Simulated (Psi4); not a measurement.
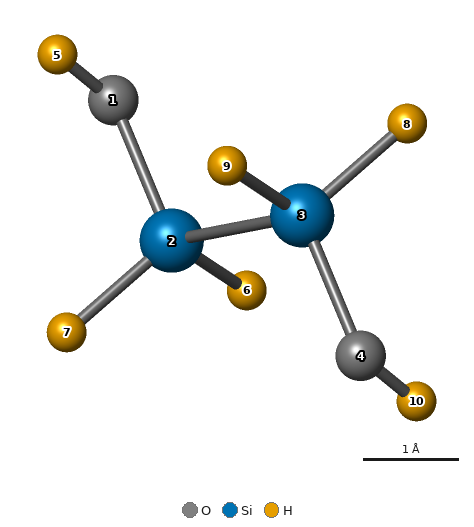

*The structure as given in the input (ball-and-stick view, seen at a tilt; atoms are numbered from 1 in the order of the input).*

## Si$_{2}$H$_{6}$O$_{2}$ (charge +1): single-point calculation

Si$_{2}$H$_{6}$O$_{2}$, charge +1, multiplicity 2, computed with PBE0/def2-SVPD, UKS (Psi4 1.11).

The geometry was optimised with PBE0/def2-SVPD.

Log
```
Psi4 1.11 release

   => Loading Basis Set <=

    Name: DEF2-SVPD
    Role: ORBITAL
    Keyword: BASIS

         ---------------------------------------------------------
                                   SCF
                              UKS Reference
                        1 Threads,   1525 MiB Core
         ---------------------------------------------------------

  ==> Geometry <==

    Molecular point group: c1
    Full point group: C1

    Geometry (in Bohr), charge = 1, multiplicity = 2:

       Center              X                  Y                   Z               Mass
    ------------   -----------------  -----------------  -----------------  -----------------
         O           -1.924186565252     3.588756534918     1.944472831146    15.994914619570
         SI           0.264787144748     1.276442294918     1.811126191146    27.976926534650
         SI          -0.264332395252    -1.275999445082    -1.811694218854    27.976926534650
         O            1.923344964748    -3.589634605082    -1.943468598854    15.994914619570
         H           -1.920834185252     4.839861054918     0.631961661146     1.007825032230
         H           -0.127720305252    -0.232296145082     4.162351781146     1.007825032230
         H            2.883458114748     2.353157214918     1.861742511146     1.007825032230
         H           -2.883649645252    -2.351111885082    -1.863024848854     1.007825032230
         H            0.130079904748     0.231754444918    -4.163212718854     1.007825032230
         H            1.919399214748    -4.839722455082    -0.629987998854     1.007825032230

  Running in c1 symmetry.

  Rotational constants: A =      0.38325  B =      0.06521  C =      0.05841 [cm^-1]
  Rotational constants: A =  11489.47813  B =   1954.82286  C =   1751.15388 [MHz]
  Nuclear repulsion =  219.902188830025040

  Charge       = 1
  Multiplicity = 2
  Electrons    = 49
  Nalpha       = 25
  Nbeta        = 24

  ==> Algorithm <==

  SCF Algorithm Type is DF.
  DIIS enabled.
  MOM disabled.
  Fractional occupation disabled.
  Guess Type is SAD.
  Energy threshold   = 1.00e-06
  Density threshold  = 1.00e-06
  Integral threshold = 1.00e-12

  ==> Primary Basis <==

  Basis Set: DEF2-SVPD
    Blend: DEF2-SVPD
    Number of shells: 62
    Number of basis functions: 142
    Number of Cartesian functions: 150
    Spherical Harmonics?: true
    Max angular momentum: 2

  ==> DFT Potential <==

   => LibXC <=

    Version 7.1.2

   => Composite Functional: PBE0 <=

    PBE0 Hyb-GGA Exchange-Correlation Functional

    Deriv               =              1
    GGA                 =           TRUE
    Meta                =          FALSE

    Exchange Hybrid     =           TRUE
    MP2 Hybrid          =          FALSE

   => Exchange Functionals <=

    0.7500   Perdew, Burke & Ernzerhof

   => Exact (HF) Exchange <=

    0.2500               HF

   => Correlation Functionals <=

    1.0000   Perdew, Burke & Ernzerhof

   => LibXC Density Thresholds  <==

    XC_HYB_GGA_XC_PBEH:  1.00E-15

   => Molecular Quadrature <=

    Radial Scheme          =       TREUTLER
    Pruning Scheme         =           NONE
    Nuclear Scheme         =       TREUTLER

    Blocking Scheme        =         OCTREE
    BS radius alpha        =              1
    Pruning alpha          =              1
    Radial Points          =             75
    Spherical Points       =            302
    Total Points           =         217090
    Total Blocks           =           1660
    Max Points             =            256
    Max Functions          =            139
    Weights Tolerance      =       1.00E-15

   => Loading Basis Set <=

    Name: (DEF2-SVPD AUX)
    Role: JKFIT
    Keyword: DF_BASIS_SCF

  ==> Integral Setup <==

  DFHelper Memory: AOs need 0.082 GiB; user supplied 0.390 GiB.
  SCF_SUBTYPE=INCORE selected. In-core MEM_DF algorithm will be used.
  Using in-core AOs.

  ==> MemDFJK: Density-Fitted J/K Matrices <==

    J tasked:                   Yes
    K tasked:                   Yes
    wK tasked:                   No
    Memory [MiB]:               399
    Algorithm:                 Core
    Schwarz Cutoff:           1E-12
    Mask sparsity (%):       2.3805
    Fitting Condition:        1E-10

   => Auxiliary Basis Set <=

  Basis Set: (DEF2-SVPD AUX)
    Blend: DEF2-UNIVERSAL-JKFIT
    Number of shells: 162
    Number of basis functions: 518
    Number of Cartesian functions: 616
    Spherical Harmonics?: true
    Max angular momentum: 4

  Cached 100.0% of DFT collocation blocks in 0.728 [GiB].

  Minimum eigenvalue in the overlap matrix is 3.7248139052E-04.
  Reciprocal condition number of the overlap matrix is 4.4316977370E-05.
    Using symmetric orthogonalization.

  ==> Pre-Iterations <==

  SCF Guess: Superposition of Atomic Densities via on-the-fly atomic UHF (no occupation information).

   -------------------------
    Irrep   Nso     Nmo
   -------------------------
     A        142     142
   -------------------------
    Total     142     142
   -------------------------

  ==> Iterations <==

                           Total Energy        Delta E     RMS |[F,P]|

   @DF-UKS iter SAD:  -731.73313882496541   -7.31733e+02   0.00000e+00
   @DF-UKS iter   1:  -731.78727328749358   -5.41345e-02   5.91386e-03 ADIIS/DIIS
   @DF-UKS iter   2:  -730.75244061867431    1.03483e+00   1.20771e-02 ADIIS/DIIS
   @DF-UKS iter   3:  -732.06117229375832   -1.30873e+00   4.92161e-04 ADIIS/DIIS
   @DF-UKS iter   4:  -732.06406382296302   -2.89153e-03   3.13670e-04 ADIIS/DIIS
   @DF-UKS iter   5:  -732.06520017366995   -1.13635e-03   9.50029e-05 DIIS
   @DF-UKS iter   6:  -732.06530269733071   -1.02524e-04   3.62160e-05 DIIS
   @DF-UKS iter   7:  -732.06532936262442   -2.66653e-05   8.82830e-06 DIIS
   @DF-UKS iter   8:  -732.06533155573607   -2.19311e-06   5.11757e-06 DIIS
   @DF-UKS iter   9:  -732.06533176740254   -2.11666e-07   3.31074e-06 DIIS
   @DF-UKS iter  10:  -732.06533189400318   -1.26601e-07   5.05727e-07 DIIS
  Energy and wave function converged.

  ==> Post-Iterations <==

   Electrons on quadrature grid:
      Nalpha   =   24.9999874019 ; deviation = -1.260e-05
      Nbeta    =   23.9999868069 ; deviation = -1.319e-05
      Ntotal   =   48.9999742088 ; deviation = -2.579e-05

   @Spin Contamination Metric:   6.693118186E-03
   @S^2 Expected:                7.500000000E-01
   @S^2 Observed:                7.566931182E-01
   @S   Expected:                5.000000000E-01
   @S   Observed:                5.000000000E-01

    Orbital Energies [Eh]
    ---------------------

    Alpha Occupied:

       1A    -66.508837     2A    -66.508819     3A    -19.460603
       4A    -19.460593     5A     -5.594219     6A     -5.594157
       7A     -3.935254     8A     -3.934718     9A     -3.931339
      10A     -3.931303    11A     -3.928678    12A     -3.928639
      13A     -1.247521    14A     -1.246882    15A     -0.830899
      16A     -0.791515    17A     -0.725607    18A     -0.681579
      19A     -0.626998    20A     -0.619181    21A     -0.609429
      22A     -0.602153    23A     -0.559124    24A     -0.549061
      25A     -0.526393

    Alpha Virtual:

      26A     -0.243950    27A     -0.196615    28A     -0.162619
      29A     -0.158865    30A     -0.131877    31A     -0.118012
      32A     -0.111508    33A     -0.094089    34A     -0.090656
      35A     -0.067484    36A     -0.051300    37A     -0.048045
      38A     -0.032519    39A     -0.019891    40A     -0.007015
      41A      0.009564    42A      0.011061    43A      0.018713
      44A      0.032010    45A      0.039820    46A      0.062508
      47A      0.067199    48A      0.072125    49A      0.072864
      50A      0.079123    51A      0.086306    52A      0.096099
      53A      0.107856    54A      0.124749    55A      0.137567
      56A      0.155268    57A      0.160478    58A      0.163805
      59A      0.182036    60A      0.183838    61A      0.192102
      62A      0.215751    63A      0.221520    64A      0.238045
      65A      0.243415    66A      0.245321    67A      0.259090
      68A      0.278715    69A      0.280598    70A      0.283654
      71A      0.290673    72A      0.305147    73A      0.323180
      74A      0.326757    75A      0.342008    76A      0.347447
      77A      0.378285    78A      0.385278    79A      0.404557
      80A      0.407472    81A      0.436200    82A      0.462621
      83A      0.475076    84A      0.478512    85A      0.487868
      86A      0.501670    87A      0.535442    88A      0.544251
      89A      0.558480    90A      0.567182    91A      0.594319
      92A      0.601789    93A      0.608812    94A      0.614946
      95A      0.671106    96A      0.682175    97A      0.687647
      98A      0.726459    99A      0.758361   100A      0.796179
     101A      0.832751   102A      0.841305   103A      0.889091
     104A      0.929243   105A      0.977889   106A      0.988274
     107A      1.086871   108A      1.136981   109A      1.192010
     110A      1.202077   111A      1.424751   112A      1.425701
     113A      1.491038   114A      1.496383   115A      1.508310
     116A      1.529888   117A      1.607905   118A      1.615837
     119A      1.621908   120A      1.654849   121A      1.680634
     122A      1.687093   123A      1.695218   124A      1.725236
     125A      1.827207   126A      1.868367   127A      1.888178
     128A      1.931207   129A      2.069390   130A      2.074555
     131A      2.125167   132A      2.131808   133A      2.644495
     134A      2.648638   135A      2.718010   136A      2.724568
     137A      2.814171   138A      2.826446   139A      2.932967
     140A      2.954075   141A      3.669083   142A      3.675296

    Beta Occupied:

       1A    -66.507961     2A    -66.507943     3A    -19.454639
       4A    -19.454630     5A     -5.593194     6A     -5.593155
       7A     -3.931997     8A     -3.931780     9A     -3.930210
      10A     -3.930000    11A     -3.928396    12A     -3.928364
      13A     -1.233809    14A     -1.233165    15A     -0.815252
      16A     -0.786569    17A     -0.709488    18A     -0.670060
      19A     -0.615978    20A     -0.602919    21A     -0.584777
      22A     -0.573524    23A     -0.540580    24A     -0.538623

    Beta Virtual:

      25A     -0.425731    26A     -0.235328    27A     -0.182461
      28A     -0.160052    29A     -0.146676    30A     -0.127445
      31A     -0.115832    32A     -0.106161    33A     -0.090213
      34A     -0.089407    35A     -0.062920    36A     -0.047791
      37A     -0.043334    38A     -0.030605    39A     -0.015172
      40A     -0.004308    41A      0.012113    42A      0.012852
      43A      0.019858    44A      0.035586    45A      0.043809
      46A      0.064841    47A      0.069740    48A      0.075149
      49A      0.075597    50A      0.083666    51A      0.088660
      52A      0.099809    53A      0.110921    54A      0.126125
      55A      0.140616    56A      0.157658    57A      0.162717
      58A      0.165590    59A      0.184158    60A      0.186101
      61A      0.195321    62A      0.217387    63A      0.223661
      64A      0.239522    65A      0.246095    66A      0.246626
      67A      0.262403    68A      0.281031    69A      0.283308
      70A      0.288288    71A      0.293214    72A      0.307183
      73A      0.326072    74A      0.332203    75A      0.344251
      76A      0.354835    77A      0.380158    78A      0.386830
      79A      0.407801    80A      0.409228    81A      0.439003
      82A      0.466119    83A      0.481130    84A      0.481206
      85A      0.491748    86A      0.505437    87A      0.539813
      88A      0.549081    89A      0.562301    90A      0.576484
      91A      0.598584    92A      0.607474    93A      0.613054
      94A      0.620565    95A      0.673108    96A      0.685940
      97A      0.691091    98A      0.728651    99A      0.760866
     100A      0.803403   101A      0.837707   102A      0.845156
     103A      0.900540   104A      0.937996   105A      0.981580
     106A      0.992722   107A      1.103149   108A      1.152971
     109A      1.196780   110A      1.206625   111A      1.428870
     112A      1.430055   113A      1.498522   114A      1.504916
     115A      1.515971   116A      1.536325   117A      1.611047
     118A      1.624459   119A      1.624969   120A      1.661938
     121A      1.685225   122A      1.695040   123A      1.703094
     124A      1.731356   125A      1.828581   126A      1.869784
     127A      1.897032   128A      1.939526   129A      2.076488
     130A      2.081852   131A      2.129446   132A      2.136022
     133A      2.660557   134A      2.664925   135A      2.731575
     136A      2.737464   137A      2.828349   138A      2.840577
     139A      2.939673   140A      2.961156   141A      3.673715
     142A      3.680022

    Final Occupation by Irrep:
              A
    DOCC [    24 ]
    SOCC [     1 ]
    NA   [    25 ]
    NB   [    24 ]

  @DF-UKS Final Energy:  -732.06533189400318

   => Energetics <=

    Nuclear Repulsion Energy =            219.9021888300250396
    One-Electron Energy =               -1439.5205913565964693
    Two-Electron Energy =                 533.3219873898652850
    DFT Exchange-Correlation Energy =     -45.7689167572971343
    Empirical Dispersion Energy =           0.0000000000000000
    VV10 Nonlocal Energy =                  0.0000000000000000
    Total Energy =                       -732.0653318940031795

  UHF NO Occupations:
  HONO-2 :   23  A 1.9990069
  HONO-1 :   24  A 1.9983959
  HONO-0 :   25  A 1.0000000
  LUNO+0 :   26  A 0.0016041
  LUNO+1 :   27  A 0.0009931
  LUNO+2 :   28  A 0.0002767
  LUNO+3 :   29  A 0.0002319

Computation Completed

Properties will be evaluated at   0.000000,   0.000000,   0.000000 [a0]

Properties computed using the SCF density matrix

 Multipole Moments:

 ------------------------------------------------------------------------------------
     Multipole            Electronic (a.u.)      Nuclear  (a.u.)        Total (a.u.)
 ------------------------------------------------------------------------------------

 L = 1.  Multiply by 2.5417464519 to convert [e a0] to [Debye]
 Dipole X            :         -0.0004012            0.0003668           -0.0000344
 Dipole Y            :         -0.0001312            0.0008176            0.0006863
 Dipole Z            :          0.0001357           -0.0000881            0.0000476
 Magnitude           :                                                    0.0006888

 ------------------------------------------------------------------------------------

	total time  =         13 seconds =       0.22 minutes

  Variable Map:
  ----------------------------------------------------------------------------
  "CURRENT ENERGY"              =>    -732.065331894003
  "CURRENT REFERENCE ENERGY"    =>    -732.065331894003
  "DD SOLVATION ENERGY"         =>       0.000000000000
  "DFT FUNCTIONAL TOTAL ENERGY" =>    -732.065331894003
  "DFT TOTAL ENERGY"            =>    -732.065331894003
  "DFT VV10 ENERGY"             =>       0.000000000000
  "DFT XC ENERGY"               =>     -45.768916757297
  "GRID ELECTRONS ALPHA"        =>      24.999987401854
  "GRID ELECTRONS BETA"         =>      23.999986806902
  "GRID ELECTRONS TOTAL"        =>      48.999974208757
  "NUCLEAR REPULSION ENERGY"    =>     219.902188830025
  "ONE-ELECTRON ENERGY"         =>   -1439.520591356596
  "PCM POLARIZATION ENERGY"     =>       0.000000000000
  "PE ENERGY"                   =>       0.000000000000
  "SCF ITERATION ENERGY"        =>    -732.065331894003
  "SCF ITERATIONS"              =>      10.000000000000
  "SCF TOTAL ENERGY"            =>    -732.065331894003
  "TWO-ELECTRON ENERGY"         =>     533.321987389865
  "XC GRID RADIAL POINTS"       =>      75.000000000000
  "XC GRID SPHERICAL POINTS"    =>     302.000000000000
  "XC GRID TOTAL POINTS"        =>  217090.000000000000

  Array Variable Map:
  ----------------------------------------------------------------------------
  "CURRENT DIPOLE"              =>      -0.000034424285 ... 0.000047586559 1 by 3
  "SCF DIPOLE"                  =>      -0.000034424285 ... 0.000047586559 1 by 3
  "SCF TOTAL ENERGIES"          =>    -731.733138824965 ... -732.065331894003 1 by 11

    Psi4 run time: 0:00:13.65
```

This output came from the following input.

The input (calc.inp)
```
memory 1.6 GB

molecule {
  1 2
  O     -1.95720447     3.59993205     1.95651472
  Si     0.23176924     1.28761781     1.82316808
  Si    -0.29735030    -1.26482393    -1.79965233
  O      1.89032706    -3.57845909    -1.93142671
  H     -1.95385209     4.85103657     0.64400355
  H     -0.16073821    -0.22112063     4.17439367
  H      2.85044021     2.36433273     1.87378440
  H     -2.91666755    -2.33993637    -1.85098296
  H      0.09706200     0.24292996    -4.15117083
  H      1.88638131    -4.82854694    -0.61794611
  units au
  symmetry c1
}

set {
  basis     def2-SVPD
  reference uks
}

energy('pbe0')
print_variables()
```

Launched with:
```bash
psi4 -n 1 calc.inp calc.out
```

Summary

```json
{"quantity": "outcome", "value": "converged"}
{"quantity": "total energy", "value": "−732.065332 hartree"}
{"quantity": "basis functions", "value": "142"}
{"quantity": "⟨S²⟩", "value": "0.757"}
{"quantity": "hardware", "value": "1 thread of Intel Xeon (Granite Rapids), 64 GiB of memory available, shared host"}
{"quantity": "wall time", "value": "15 s"}
{"quantity": "peak memory", "value": "1 GiB"}
```
